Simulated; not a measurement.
CAgGaO2

Input file:

```
crystal:
  periodic: [false, false, false]
  atoms:
    - {symbol: C, position_ang: [-0.309510, -1.938987, 0.627444]}
    - {symbol: Ag, position_ang: [-0.495041, -3.020510, -1.174479]}
    - {symbol: Ga, position_ang: [-0.087629, -0.641924, 2.788459]}
    - {symbol: O, position_ang: [-0.614141, -2.507647, 1.727374]}
    - {symbol: O, position_ang: [0.104276, -0.733474, 0.588634]}
basis:
  gaussian:
    orbitals: def2-TZVPD
hamiltonian:
  xc: pbe0
output: {forces: true, orbitals: {seedname: orbitals}}
```

Command:

```sh
dft run input.yaml --threads 2 --pin off --max-ram 4350MiB --events-out events.jsonl --progress --plain --runs-dir runs
```

Geometry: BLYP-D3(BJ)/def2-SVP; core potentials replace the inner electrons of Ag.

Theory: isolated molecule in a Gaussian basis; Kohn-Sham density functional theory, functional PBE0.

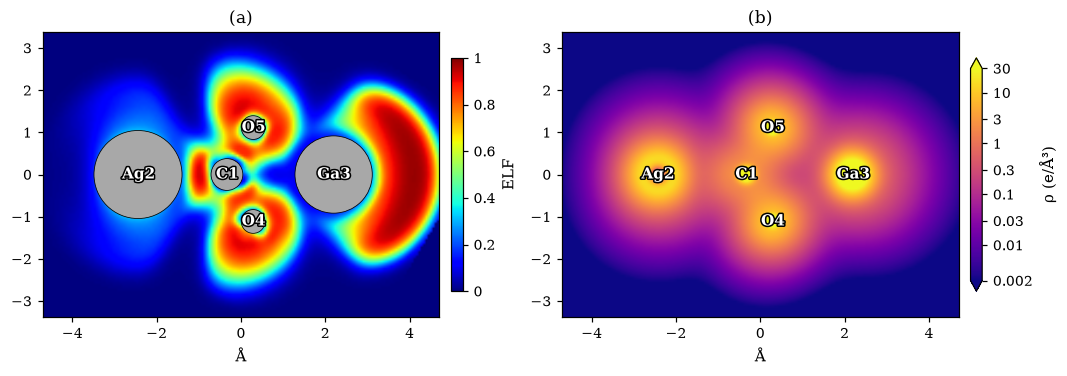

Figure 1. (a) ELF; (b) electron density on the molecular plane. Grey discs cover the atomic cores in the ELF map.

Describe what can be read from this map.

The section cuts through C, Ag, Ga and O sites.
C–O (1.28 Å): ρ at the midpoint is about 2.9 e/Å³; the ELF peaks at about 0.85 between the atoms: a short, strongly polar bond.
C–Ag (2.11 Å): the density is about 0.73 e/Å³ at the midpoint; the ELF peaks at about 0.90 in the valence shell of C, 0.7 Å from its nucleus, and is about 0.25 at the midpoint.
Ga–O (2.21 Å): ρ is about 0.39 e/Å³ halfway; the ELF is about 0.25 at the midpoint.
The ELF also peaks beside O4 and O5, away from the bonds: lone-pair regions.

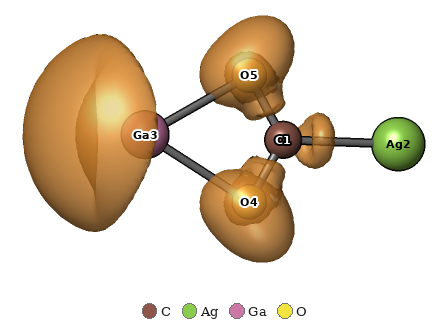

Figure 2. Isosurface of the ELF at 0.75 (orange), seen at a tilt. Core shells and regions of very low density are left out.

Where are the electrons localised?

The surface consists of one lobe of the valence shell of C pointing towards Ag (polar bonds), two regions on O in which the atom's valence shell and bonds are merged and one lobe on Ga, pointing away from the bonds (lone pairs).

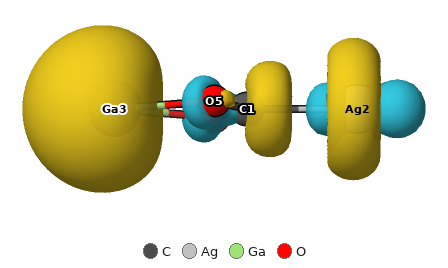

Figure 3. The HOMO−1 at ±0.1 Å⁻³ᐟ² (yellow and cyan are the two phases), seen from one side.

Where does this orbital lie, and at what energy?

By Hirshfeld shares it lies mainly on Ga3 (about 50 %), Ag2 (about 35 %) and C1 (about 10 %); it is symmetric in the molecular plane (an in-plane orbital: σ, lone-pair or in-plane π type). Its energy is −8.22 eV.

Run time: the run behind this (5 atoms in its input) took 11 s (wall time) on 2 threads of Arm Neoverse V1. The host was shared, so the time is rough. The program was a development build.
